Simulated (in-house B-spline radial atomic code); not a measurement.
The Fm³⁺ ion; electrons: [Rn] 5f11. It is put inside a hard spherical wall of varying radius. Theory: non-relativistic LDA (Slater, VWN5), spherical fractional occupations, point nucleus, hard spherical wall, basis-set limit (computed with an in-house B-spline radial code). The runs are spin-unpolarised. Wanted, and plotted below: the outer orbital energies.

The levels rise as the wall closes in: 5f goes from −43.5 eV at 7.65 bohr to 70.5 eV at 1.5 bohr and passes zero between 2.05 and 1.93 bohr. On compression 5f drops below 6p between 2.59 and 2.05 bohr and 5f drops below 6s between 1.93 and 1.5 bohr; in each crossing pair the level of higher l rises less. The fastest to rise is 6p (by 198.5 eV), the slowest 5d (by 107.7 eV): the wall presses hardest on the most extended orbitals.

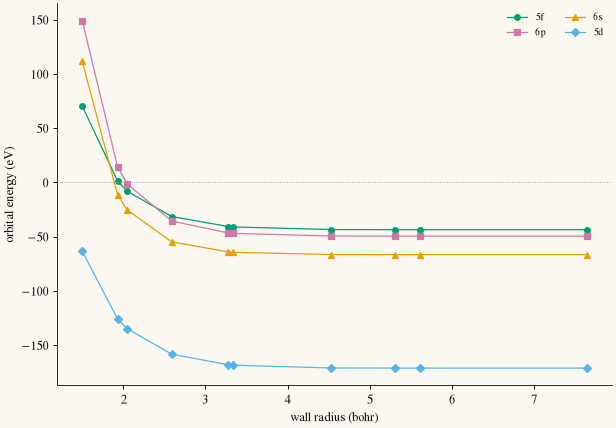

Time and hardware: 10 timed runs behind this needed 0.05 to 0.11 s of wall time each (median 0.06 s), on one thread (processor not recorded).
